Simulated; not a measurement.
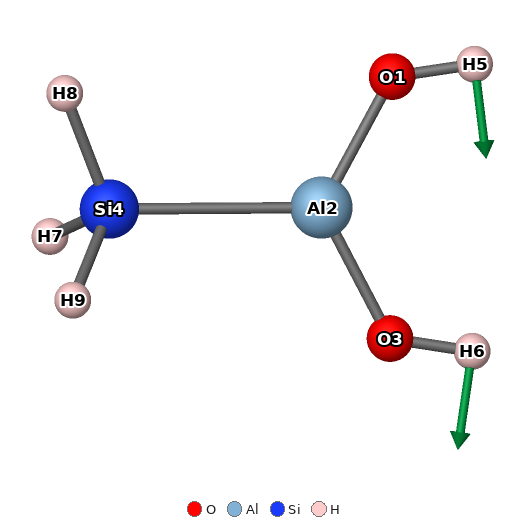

The arrows show one normal mode. Harmonic vibrations computed with RKS PBE0-D4/def2-TZVP at a stationary point of the same level.

### Describe the motion.

Mostly Al–O–H bending.

### Estimate its harmonic wavenumber.

547 cm⁻¹; it is mode 10 of 21 counted from the lowest.

Time and hardware: the PBE0-D4/def2-TZVP vibrational analysis behind this (9 atoms in its input) took 2.3 min (wall time) on 2 threads of Arm Neoverse V1. The host was shared with other jobs. The program was a development build.
